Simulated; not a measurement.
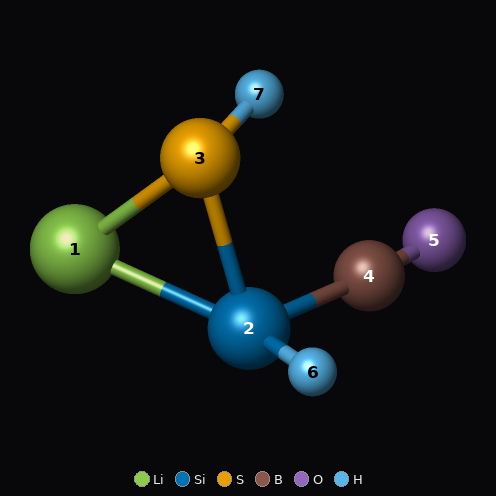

Atoms carry their numbers in the input. The geometry was computed by an optimisation with PBE0-D4/def2-TZVP. No frequency run is at hand to confirm it as a minimum.

Give these bond angles: Si2–Li1–S3, Li1–Si2–S3, Li1–Si2–B4, Li1–Si2–H6, S3–Si2–B4, S3–Si2–H6, B4–Si2–H6, Li1–S3–Si2, Li1–S3–H7, Si2–S3–H7, Si2–B4–O5.

| angle | degrees |
| --- | --- |
| Si2–Li1–S3 | 58.4 |
| Li1–Si2–S3 | 59.0 |
| Li1–Si2–B4 | 113.0 |
| Li1–Si2–H6 | 141.3 |
| S3–Si2–B4 | 95.8 |
| S3–Si2–H6 | 100.9 |
| B4–Si2–H6 | 100.8 |
| Li1–S3–Si2 | 62.6 |
| Li1–S3–H7 | 106.7 |
| Si2–S3–H7 | 100.4 |
| Si2–B4–O5 | 173.6 |

The PBE0-D4/def2-TZVP relaxation behind this (7 atoms in its input) took 22 s of wall time on 2 threads of AMD EPYC 9R45. The host was shared with other jobs. The program was a development build.
